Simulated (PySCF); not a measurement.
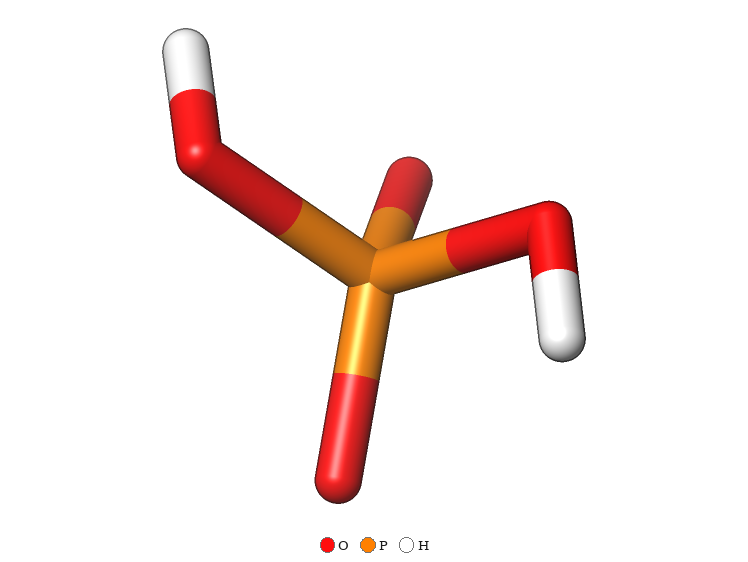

State: charge −1, singlet. The computed structure is the end point of a PBE0-D3(BJ)/def2-SVP optimisation. No frequency run is at hand to confirm it as a minimum. Properties computed with B3LYP/def2-SVPD in methanol (IEF-PCM) (PySCF 2.14.0).

What does the calculation give?

The species is H2O4P(-) (`O=P([O-])(O)O`).
- HOMO energy (Kohn–Sham orbital): −7.35 eV
- mean static polarisability: 56.9 bohr³

Time and hardware: the TDDFT B3LYP/def2-SVPD run behind this (7 atoms in its input) took 20 s of wall time on one thread of Intel Xeon at 2.5 GHz, with a peak memory of 0.6 GiB. The host was shared with other jobs, which can slow a run.
